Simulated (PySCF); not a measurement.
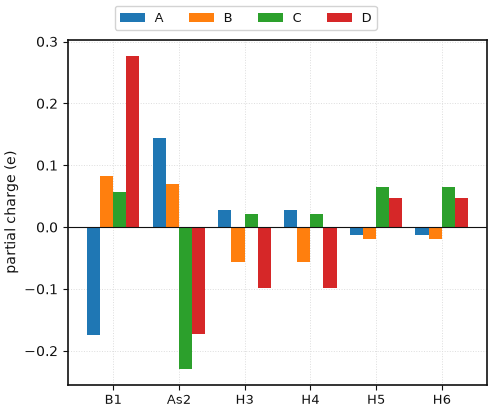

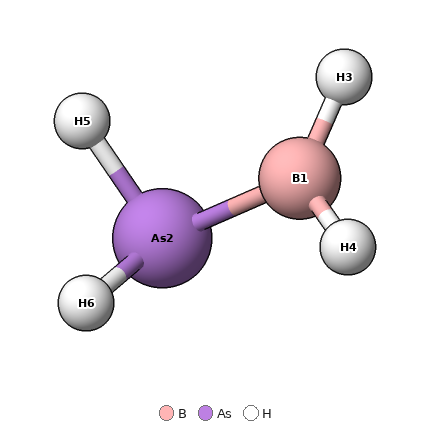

Atomic charges of BAsH₄, SMILES B[AsH2] by 4 schemes, PBE0/pcSseg-1, PySCF 2.14.0, at a GFN2-xTB geometry (no frequency check).

Question: The schemes are ESP fit, Hirshfeld, IAO and Mulliken. Which series is which?

Answer: A: IAO (As2 0.14 e); B: Hirshfeld (As2 0.07 e); C: Mulliken (As2 −0.23 e); D: ESP fit (As2 −0.17 e).

Note: the tight-binding geometry is rougher than a DFT one and adds to the error.

Time and hardware: the PBE0/pcSseg-1 NMR shielding run behind this (6 atoms in its input) took 4.8 s (wall time) on one thread of Intel Xeon Platinum 8488C, with a peak memory of 0.34 GiB. The host was shared, so the time is rough.
